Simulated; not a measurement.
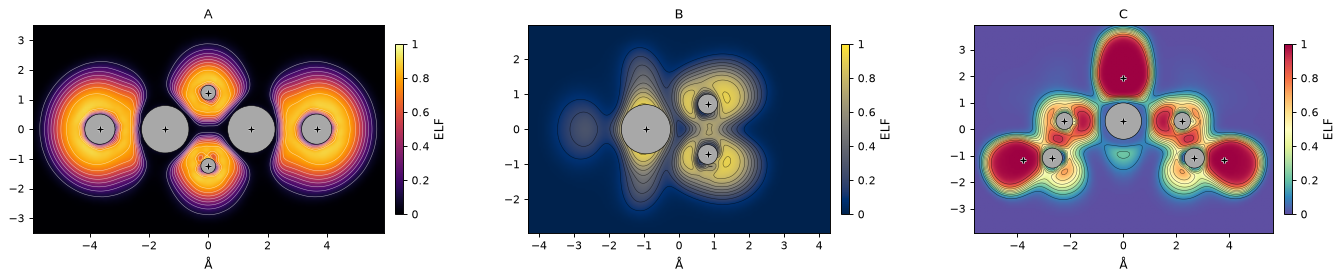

The electron localisation function of 3 systems, each on a plane through atoms (crosses mark nuclei in the plane; grey discs cover the cores).

Method: RKS PBE0-D4/def2-TZVP.

System 1: MoO$_{3}$, the plane of atoms Mo1, O4 and O3. Geometry: r2SCAN-D4/def2-TZVP; core potentials replace the inner electrons of Mo.

```xyz
4

Mo   -0.3734    0.2160   -0.5232
O    -1.7088    0.9383    0.1816
O     0.6933   -1.2080    0.1587
O     1.3889    0.0538    0.1829
```

System 2: Cl$_{2}$F$_{2}$Mg$_{2}$ ((ClMg-mu-F)2), the molecular plane. Geometry: r2SCAN-D4/def2-SVP.

```xyz
6

Mg    1.1381   -0.1208    0.8941
Cl    2.8647   -0.3024    2.2477
F     0.7652    0.1704   -0.9527
Mg   -1.1397    0.1179   -0.8925
Cl   -2.8619    0.3034   -2.2512
F    -0.7665   -0.1684    0.9546
```

System 3: C$_{6}$H$_{21}$AlN$_{2}$ (Al(NMe3)2H3), the plane of atoms Al1, N2 and C3. Geometry: PBE-D4/def2-SVP; not at a stationary point (largest force 0.5 eV/Å).

```xyz
30

Al   -0.0006    0.0001    0.0002
N    -0.0053    0.0035    2.2244
C     0.6869    1.2181    2.6794
C    -1.4040   -0.0026    2.6770
C     0.6987   -1.2029    2.6830
H     0.7221    1.2776    3.7928
H     0.1611    2.1078    2.2826
H     1.7199    1.2200    2.2810
H    -1.9213    0.8897    2.2746
H    -1.9108   -0.9042    2.2823
H    -1.4752    0.0019    3.7903
H     0.1852   -2.0987    2.2836
H     1.7335   -1.1927    2.2897
H     0.7287   -1.2621    3.7966
N     0.0050   -0.0035   -2.2240
C     0.7312    1.1908   -2.6798
C     0.6787   -1.2295   -2.6761
C    -1.3912    0.0260   -2.6834
H     0.7670    1.2486   -3.7932
H     1.7640    1.1634   -2.2821
H     0.2312    2.0954   -2.2833
H     1.7099   -1.2488   -2.2734
H     0.1363   -2.1104   -2.2819
H     0.7175   -1.2892   -3.7893
H    -1.9255   -0.8575   -2.2838
H    -1.8850    0.9361   -2.2915
H    -1.4565    0.0226   -3.7971
H     1.6359   -0.0140    0.0043
H    -0.8064    1.4246   -0.0036
H    -0.8309   -1.4103    0.0008
```

Match each panel to its system.

Answer. Panel A is system 2, Cl$_{2}$F$_{2}$Mg$_{2}$: the plane holds Mg, Cl and F. Mg–F (1.91 Å): the ELF peaks at about 0.85 in the valence shell of F, 0.6 Å from its nucleus, and is about 0.15 at the midpoint: an ionic contact with no shared pair. Panel B is system 1, MoO$_{3}$: the plane holds Mo and O. O–O (1.44 Å): the ELF peaks at about 0.70 between the atoms. Panel C is system 3, C$_{6}$H$_{21}$AlN$_{2}$: the plane holds Al, N, C and H. C–N (1.47 Å): the ELF peaks at about 0.90 between the atoms; a covalent bond.

Time and hardware: 3 timed runs behind this (PBE0-D4/def2-TZVP single point; inputs of 4 to 30 atoms) took 1 to 23 s of wall time each, on 4 threads of various Arm Neoverse and Intel Xeon processors. Launch command of the longest: `dft run in.yaml --threads 4 --pin off --events-out ev --progress --plain --max-ram 6963MiB`. The hosts were shared, so the times are rough. The program was a development build.
